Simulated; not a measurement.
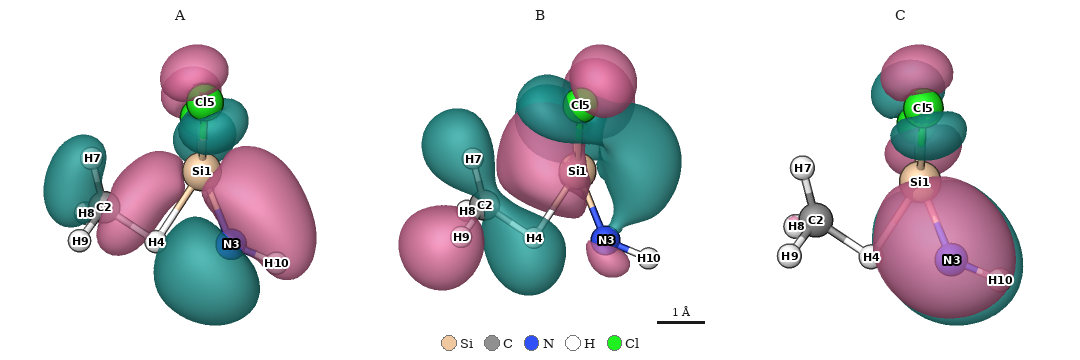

Figure. CH₅Cl₂NSi. Three frontier orbitals at ±0.08 Å⁻³ᐟ² (teal and pink are the two phases), in no order.

A transition-state structure; geometry: PBE0-D4/def2-TZVP.

Computed with an electronic-structure code, RKS PBE0-D4/def2-TZVPP.

Input file:

```
crystal:
  periodic: [false, false, false]
  atoms:
    - {symbol: Si, position_ang: [-0.825249, 0.443098, 0.013470]}
    - {symbol: C, position_ang: [1.175128, -0.209837, 0.239140]}
    - {symbol: N, position_ang: [-1.228691, -0.905634, -0.752822]}
    - {symbol: H, position_ang: [0.251147, -0.833565, -0.364155]}
    - {symbol: Cl, position_ang: [-0.677969, 2.278357, -0.892262]}
    - {symbol: Cl, position_ang: [-1.262784, 0.875035, 1.965877]}
    - {symbol: H, position_ang: [1.413947, 0.857184, 0.292531]}
    - {symbol: H, position_ang: [1.323362, -0.669869, 1.212661]}
    - {symbol: H, position_ang: [1.887277, -0.600210, -0.495547]}
    - {symbol: H, position_ang: [-2.056169, -1.234559, -1.218791]}
basis:
  gaussian: {orbitals: def2-TZVPP}
hamiltonian: {xc: pbe0, dispersion: d4}
output: {orbitals: {seedname: orbitals}}
```

Run with:

```sh
dft run in.yaml --threads 8 --pin off --events-out ev --progress --plain --max-ram 19148MiB
```

Order the three orbitals by energy and name them.

Answer. A is the HOMO−1 (−7.66 eV). By Hirshfeld shares it lies mainly on N3 (about 55 %), Si1 (about 15 %) and C2 (about 10 %). C is the HOMO (−7.15 eV). It lies mainly on N3 (about 65 %) and Si1 (about 15 %). B is the LUMO (−0.34 eV). By Hirshfeld shares it lies mainly on Si1 (about 35 %), Cl6 (about 15 %), C2 (about 10 %), Cl5 (about 10 %), H9 (about 10 %) and H4 (about 10 %).

What is the HOMO–LUMO gap?

Answer. 6.81 eV between the orbital energies.

Run time: the PBE0-D4/def2-TZVPP run behind this (10 atoms in its input) took 2.4 s on 8 threads of Arm Neoverse V1. The host was shared, so the time is rough. The program was a development build.
